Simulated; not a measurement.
**CH6OSi2: rigid torsion scan**

A script is to give a rigid torsion scan; the system is CH6OSi2.

Computed with the Python package of the program. Level of theory: Hartree-Fock/def2-SVP.

## (1) The system

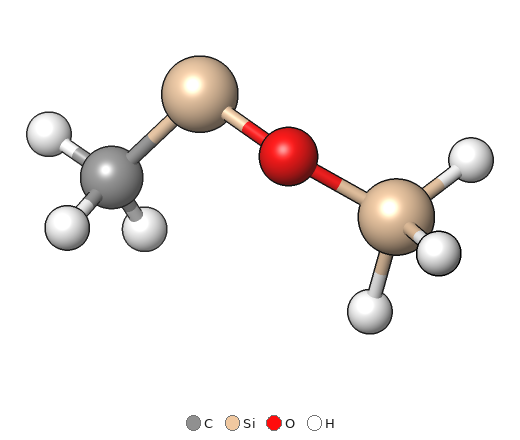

The structure that the script starts from, seen from a chosen angle (carbon grey, silicon light orange, oxygen red, hydrogen white).

The script holds or builds the structure itself.

## (2) Script

Input file torsion.py:

```python
'''Rigid torsion scan of CH6OSi2.'''

import dft
from ase import Atoms

BASIS = 'def2-SVP'
FUNCTIONAL = 'hf'
FORCE_TOL = 0.02

atoms = Atoms(['C', 'Si', 'O', 'Si', 'H', 'H', 'H', 'H', 'H', 'H'], positions=[
    [-0.5833, 1.4438, -1.2727],
    [0.9785, 1.0286, -0.5212],
    [0.8079, 0.0679, 0.8065],
    [0.5678, -1.4904, 1.2308],
    [-1.1737, 0.5952, -1.643],
    [-1.2723, 2.0334, -0.5732],
    [-0.4613, 2.1448, -2.1462],
    [-0.8305, -1.8315, 0.7556],
    [0.5698, -1.6368, 2.7498],
    [1.4803, -2.4062, 0.6165],
])

# relax first, so that the scan starts from a minimum
first = (
    dft.Crystal.molecule_from_ase(atoms).calculation()
    .basis(gaussian=BASIS)
    .functional(FUNCTIONAL)
    .relax(force_tolerance=FORCE_TOL, max_steps=80)
)
atoms.positions = first.run(threads=1).report['positions_ang']

start = atoms.get_dihedral(1, 2, 3, 7)
energies = {}
for turn in range(0, 121, 20):
    turned = atoms.copy()
    turned.set_dihedral(1, 2, 3, 7, start + turn, indices=[3, 7, 8, 9])
    model = (
        dft.Crystal.molecule_from_ase(turned).calculation()
        .basis(gaussian=BASIS)
        .functional(FUNCTIONAL)
    )
    energies[round((start + turn) % 360)] = model.run(threads=1).report['free_energy_ev']
floor = min(energies.values())
print('dihedral Si1-O2-Si3-H7 (deg)   E - E(min) (kJ/mol)')
for angle, e in sorted(energies.items()):
    print(f'{angle:8d} {96.485332 * (e - floor):14.3f}  ' + '#' * int(30 * (e - floor) / max(max(energies.values()) - floor, 1e-9)))
```

## (3) The calls as engine input

The package turns the script's settings into the engine's input (first run):

```yaml
crystal:
  periodic: [false, false, false]
  atoms:
    - { symbol: C, position_ang: [-0.5833, 1.4438, -1.2727] }
    - { symbol: Si, position_ang: [0.9785, 1.0286, -0.5212] }
    - { symbol: O, position_ang: [0.8079, 0.0679, 0.8065] }
    - { symbol: Si, position_ang: [0.5678, -1.4904, 1.2308] }
    - { symbol: H, position_ang: [-1.1737, 0.5952, -1.643] }
    - { symbol: H, position_ang: [-1.2723, 2.0334, -0.5732] }
    - { symbol: H, position_ang: [-0.4613, 2.1448, -2.1462] }
    - { symbol: H, position_ang: [-0.8305, -1.8315, 0.7556] }
    - { symbol: H, position_ang: [0.5698, -1.6368, 2.7498] }
    - { symbol: H, position_ang: [1.4803, -2.4062, 0.6165] }
basis:
  gaussian:
    orbitals: def2-SVP
hamiltonian:
  xc: hf
relax:
  f_tol: 0.02
  max_steps: 80
```

## (4) Running it

Command:

```console
$ python torsion.py
```

Output:

```text
dihedral Si1-O2-Si3-H7 (deg)   E - E(min) (kJ/mol)
     239          0.000
     259          0.223  ######
     279          0.699  #####################
     299          0.977  ##############################
     319          0.812  ########################
     339          0.405  ############
     359          0.198  ######
```

Wall time 80 s (1 thread of Arm Neoverse V1, shared host); peak memory 0.24 GiB.

## (5) How the relaxation of run 0 went

Step by step:

| step | energy from step 1 (eV) | largest force component (eV/Å) |
| --- | --- | --- |
| 1 | 0.0000 | 3.8675 |
| 2 | -0.4465 | 1.5310 |
| 3 | -0.5226 | 0.3765 |
| 4 | -0.5135 | 0.8460 |
| 5 | -0.5648 | 0.2878 |
| 6 | -0.5901 | 0.1291 |
| 7 | -0.6037 | 0.1747 |
| 8 | -0.6086 | 0.1098 |
| 9 | -0.6103 | 0.2122 |
| 10 | -0.6115 | 0.0579 |
| 11 | -0.6124 | 0.0573 |
| 12 | -0.6129 | 0.0848 |
| 13 | -0.6134 | 0.0900 |
| 14 | -0.6141 | 0.0771 |
| 15 | -0.6149 | 0.0864 |
| 16 | -0.6153 | 0.1228 |
| 17 | -0.6160 | 0.1020 |
| 18 | -0.6193 | 0.0500 |
| 19 | -0.6227 | 0.0193 |
| 20 | -0.6217 | 0.1728 |
| 21 | -0.6255 | 0.0589 |
| 22 | -0.6257 | 0.1043 |
| 23 | -0.6263 | 0.1198 |
| 24 | -0.6275 | 0.0150 |
| 25 | -0.6279 | 0.0469 |
| 26 | -0.6282 | 0.1152 |
| 27 | -0.6285 | 0.0908 |
| 28 | -0.6298 | 0.0487 |
| 29 | -0.6306 | 0.1423 |
| 30 | -0.6313 | 0.0912 |
| 31 | -0.6325 | 0.0497 |
| 32 | -0.6331 | 0.0680 |
| 33 | -0.6336 | 0.0645 |
| 34 | -0.6341 | 0.0620 |
| 35 | -0.6345 | 0.0569 |
| 36 | -0.6348 | 0.0601 |
| 37 | -0.6350 | 0.0514 |
| 38 | -0.6351 | 0.0250 |
| 39 | -0.6351 | 0.0080 |

Step 1 is the start. Steps 4, 20 were tried and not accepted.

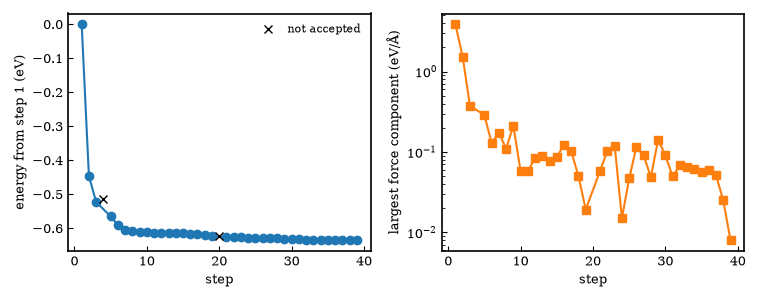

Energy and largest force along the relaxation.

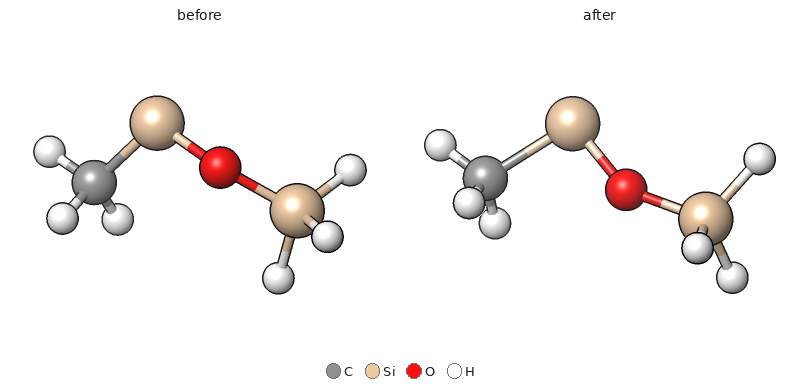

Before and after, at one scale.

Before: Bond lengths: C1–Si2 1.782 Å, Si2–O3 1.648 Å, O3–Si4 1.633 Å, C1–H5 1.098 Å, C1–H6 1.145 Å, C1–H7 1.127 Å, Si4–H8 1.516 Å, Si4–H9 1.526 Å, Si4–H10 1.431 Å. Angles: C1–Si2–O3 112.6°, Si2–C1–H5 115.7°, Si2–C1–H6 112.9°, Si2–C1–H7 112.1°, H5–C1–H6 106.3°, H5–C1–H7 106.1°, H6–C1–H7 102.6°, Si2–O3–Si4 141.4°, O3–Si4–H8 105.6°, O3–Si4–H9 110.5°, O3–Si4–H10 113.9°, H8–Si4–H9 107.0°, H8–Si4–H10 108.0°, H9–Si4–H10 111.4°.

After: Bond lengths: C1–Si2 1.903 Å, Si2–O3 1.659 Å, O3–Si4 1.647 Å, C1–H5 1.096 Å, C1–H6 1.096 Å, C1–H7 1.092 Å, Si4–H8 1.478 Å, Si4–H9 1.478 Å, Si4–H10 1.481 Å. Angles: C1–Si2–O3 98.9°, Si2–C1–H5 109.9°, Si2–C1–H6 109.9°, Si2–C1–H7 112.6°, H5–C1–H6 106.8°, H5–C1–H7 108.7°, H6–C1–H7 108.7°, Si2–O3–Si4 151.1°, O3–Si4–H8 109.4°, O3–Si4–H9 109.4°, O3–Si4–H10 110.5°, H8–Si4–H9 109.3°, H8–Si4–H10 109.1°, H9–Si4–H10 109.1°.

Run 0 is this relaxation; the runs after it count from 1.

## (6) The engine's runs

The 7 runs, in the order started:

| run | turn (°) | energy from run 1 (eV) | SCF cycles | CPU time (s) |
| --- | --- | --- | --- | --- |
| 1 | 0 | 0.0000 | 11 | 0.98 |
| 2 | 20 | 0.0023 | 11 | 0.94 |
| 3 | 40 | 0.0072 | 11 | 0.96 |
| 4 | 60 | 0.0101 | 11 | 0.96 |
| 5 | 80 | 0.0084 | 11 | 0.99 |
| 6 | 100 | 0.0042 | 11 | 0.99 |
| 7 | 120 | 0.0021 | 11 | 0.99 |

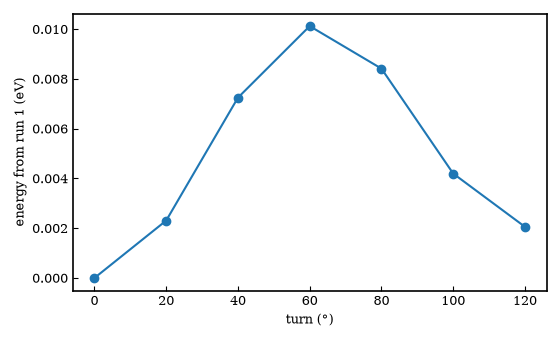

Energy against turn; lines join the points.

## (7) Summary of results

| quantity | value |
| --- | --- |
| runs compared | 7 |
| range of energy | 0.010 eV |
| lowest point, turn (°) | 0 |

In words: The lowest point lies at a turn of 0°, the highest 0.010 eV (1.0 kJ/mol) above it at 60°. The rest of the molecule is held rigid, so the true barrier is lower. Run 0: The relaxation took 36 moves; the largest shift is 0.945 Å, of atom 8 (H). So large a move can change the bonding: the results belong to the relaxed structure. The scan is rigid, so its barriers lie above those of a relaxed path; they are electronic energies in a modest basis. With rigid groups the curve can differ much from the relaxed barrier, and equivalent turns needn't return to the same energy.
